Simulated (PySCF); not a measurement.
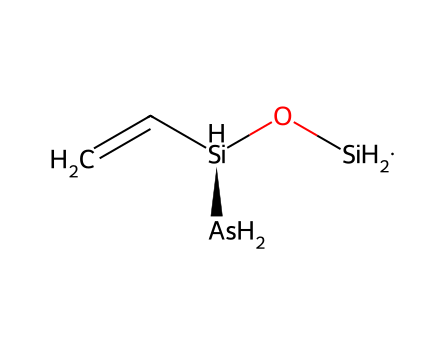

Skeletal drawing of a molecule. Charge 0, doublet.

**Transcribe the drawing into SMILES.**

C=C[Si@H]([AsH2])O[SiH2]

**What is the molecular formula?**

C2H8AsOSi2.

**An optimisation with GFN2-xTB gave a structure of which point group?**

C1.

More results for the same structure follow; atom numbers are the same in all pictures, views and colours differ. The geometry was computed by an optimisation with GFN2-xTB. No frequency run is at hand to confirm it as a minimum.

Electronic properties

No frequency run is at hand to confirm it as a minimum. Level of theory: UKS B3LYP, def2-TZVP-core on As, pcH-1 on C H O Si, non-relativistic (PySCF 2.14.0).

Computed properties:

- ⟨S²⟩ of the determinant: 0.751
- isotropic g value: 2.00304

Spin distribution

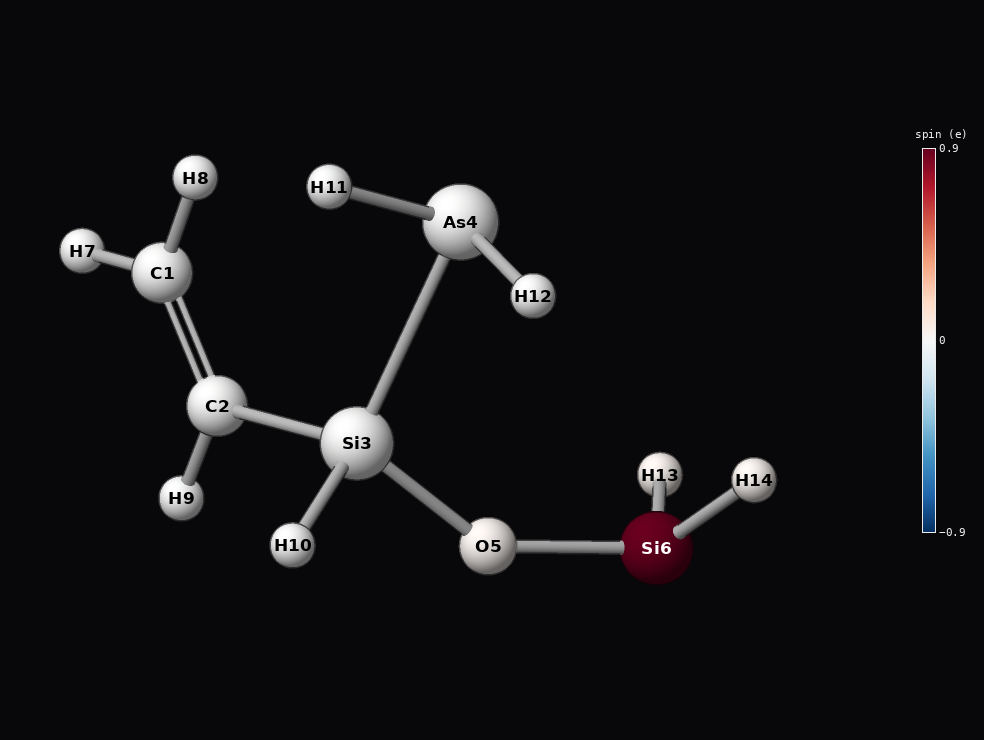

Atoms are coloured by their Mulliken spin populations. No frequency run is at hand to confirm it as a minimum. Level of theory: UKS B3LYP, def2-TZVP-core on As, pcH-1 on C H O Si, non-relativistic (PySCF 2.14.0).

Give the Mulliken spin populations atom by atom.

| atom | value (e) |
| --- | --- |
| C1 | 0.00 |
| C2 | 0.00 |
| Si3 | 0.00 |
| As4 | 0.01 |
| O5 | 0.03 |
| Si6 | 0.89 |
| H7 | 0.00 |
| H8 | 0.00 |
| H9 | 0.00 |
| H10 | 0.00 |
| H11 | 0.00 |
| H12 | 0.00 |
| H13 | 0.04 |
| H14 | 0.03 |

Quadrupole coupling

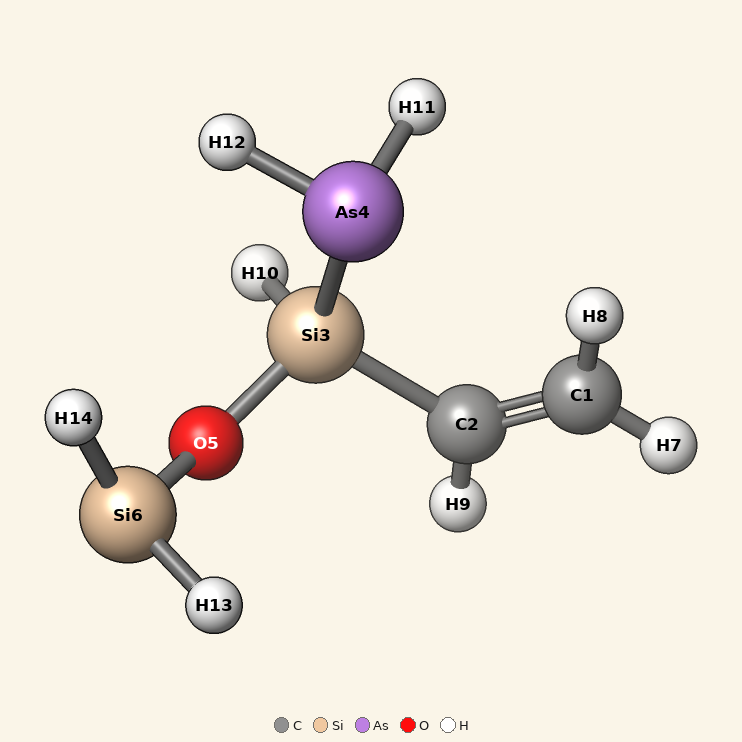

No frequency run is at hand to confirm it as a minimum. Electric field gradients from the ground-state density, UKS B3LYP, def2-TZVP-core on As, pcH-1 on C H O Si, non-relativistic (PySCF 2.14.0), non-relativistic apart from any core potentials.

Give the largest field-gradient component, the quadrupole coupling constant and the asymmetry for 75As at As4 (Q = 314 mb), 17O at O5 (Q = −25.6 mb).

```
atom  V_zz (a.u.)  e²qQ/h (MHz)     η
 As4       −1.908        −140.8  0.58
  O5        1.017         −6.12  0.36
```

Mulliken values depend strongly on the basis set. The geometry is semi-empirical. Around As, Si such bond lengths and angles can be off by a tenth of an ångström or more and by several degrees, and values that hang on the shape move with them.

Cost: the PySCF run behind this (14 atoms in its input) took 5 min (wall time) on one thread (processor not recorded).
